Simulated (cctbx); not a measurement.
# Structure factors of Ti₃Sn: free atoms against the crystal

Ti₃Sn (space group Pm3̄m, No. 221), with a = 4.165 Å. Static structure factors of the conventional cell, from a density by PBE in GPAW (a 450 eV cutoff and 6 × 6 × 6 k-points), are set against those of free spherical atoms at the same places. The cell and the atoms were relaxed with PBE first. The right panel gives the relative changes of the structure factors for X-rays and for electrons, without the weakest reflections.

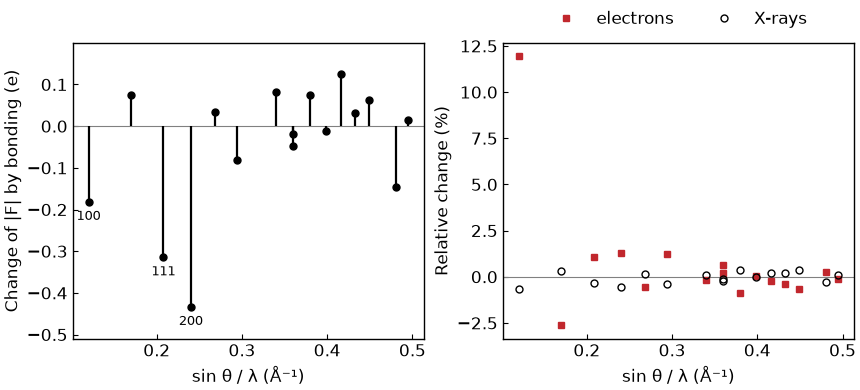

Among the reflections shown the largest change is on 200: |F| goes from 82.43 to 81.99 e, a change of −0.5 %. Past 0.34 Å⁻¹ no reflection shown changes by more than 0.15 e. The outer electrons, which bonding moves, are spread out in space, so they scatter to low angles; the compact cores rule the rest. Electrons feel the nuclei and the electrons together, and at low angles the two nearly cancel, so the same change of density weighs more: for electrons the structure factor of 100 changes by 11.9 %, for X-rays by −0.7 %.

Whether Ti₃Sn takes this structure at room conditions isn't tested here.

Unless a measurement is named, the values are calculated.

Measured cost of this study's runs, whether or not they are used above (Ti3Sn), on shared hosts:

| program | run | level | atoms | k-mesh | cutoff | hardware | wall time |
| --- | --- | --- | --- | --- | --- | --- | --- |
| GPAW | SCF and density | PBE | 4 | 6×6×6 | 450 eV | 4 MPI ranks of Arm Neoverse N1 | 18 s |
| cctbx | structure factors | – | – | – | – | 1 thread of Arm Neoverse N1 | 0.52 s |

Each time is that of one step. Some steps read the files of earlier runs, which need not all be listed here.
